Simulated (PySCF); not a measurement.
C3H10FNSi (SMILES NCC[SiH2]CF)

```xyz
16

N    -1.2857   -0.6813    0.7117
C    -1.6928    0.1792   -0.3907
C    -0.4320    0.5418   -1.1591
Si    0.9442    0.8918    0.1157
C     1.8903   -0.7103    0.5876
F     3.0943   -0.3774    1.1814
H    -2.0433   -0.8219    1.3717
H    -1.0122   -1.5913    0.3553
H    -2.4530   -0.2781   -1.0449
H    -2.1236    1.0852    0.0418
H    -0.6153    1.4089   -1.7893
H    -0.1537   -0.2790   -1.8210
H     0.4266    1.5340    1.3214
H     1.9428    1.7623   -0.5285
H     2.1470   -1.3272   -0.2779
H     1.3587   -1.3276    1.3132
```

Geometry: GFN2-xTB.

Computed with PySCF 2.14.0, PBE0/pcSseg-1, SCF density, gas phase, non-relativistic.

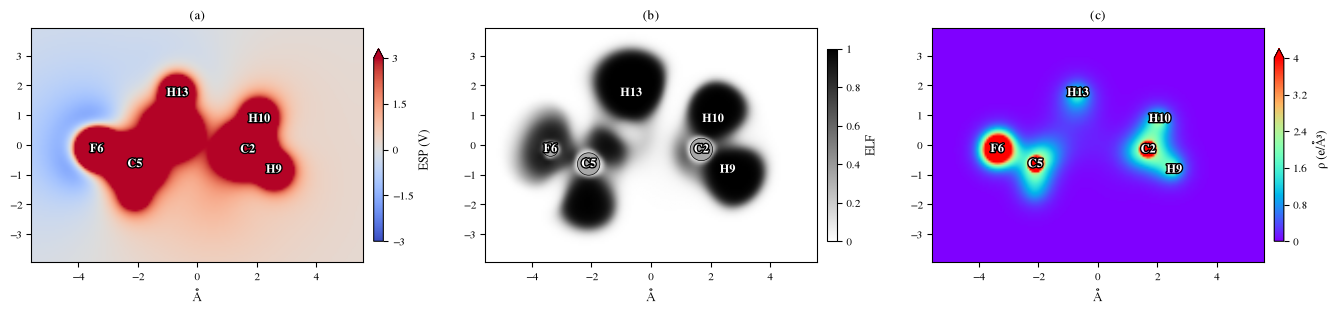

Figure 1. (a) molecular electrostatic potential; (b) electron localisation function; (c) total electron density on the plane of atoms H9, C2 and H10. Grey discs cover the atomic cores in the ELF map.

Question: What does the map show?

Answer:
- The section cuts through C, F and H sites.
- C–F (1.38 Å): ρ is about 2 e/Å³ halfway, with its minimum of 1.6 e/Å³ about 0.5 Å from C; the ELF peaks at about 0.85 between the atoms: a polar covalent bond.
- C–H (1.10 Å): ρ is about 2 e/Å³ halfway; the ELF climbs to about 1 towards the hydrogen, as it does in any bond to H; a covalent bond by its length.
- The ELF also peaks beside F6, away from the bonds: lone-pair regions.
- In this plane, outside the dense part of the molecule, the potential is most negative (−1.6 V) near F6.

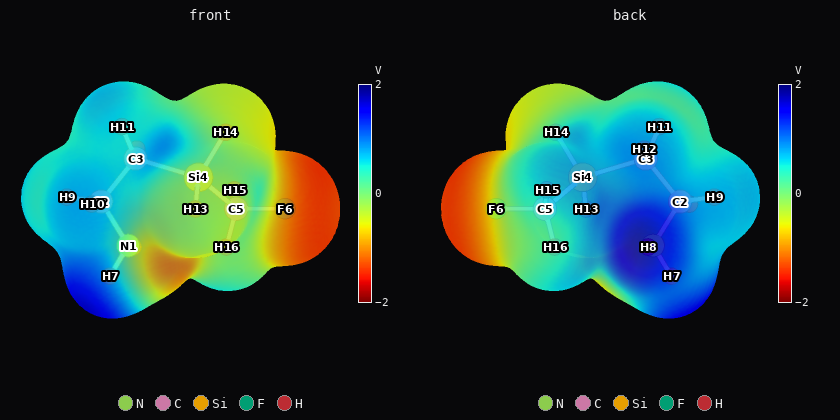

Figure 2. The molecular electrostatic potential painted on the density surface at 0.002 e/bohr³, seen from the front and from behind; the colour scale runs from red (negative) to blue (positive).

Question: Which sites attract a positive test charge, and which a negative one?

Answer: A positive charge is drawn to the negative regions and a negative charge to the positive ones. The most negative region (about −1.4 V) lies over F6, the most positive (about +1.7 V) over H7 and H8.

Question: How polar is the molecule by this calculation?

Answer: Its dipole moment is 4.21 D.

Time and hardware: the PBE0/pcSseg-1 NMR shielding run behind this (16 atoms in its input) took 26 s of wall time on one thread of Arm Neoverse V1, with a peak memory of 0.73 GiB. The host was shared, so the time is rough.
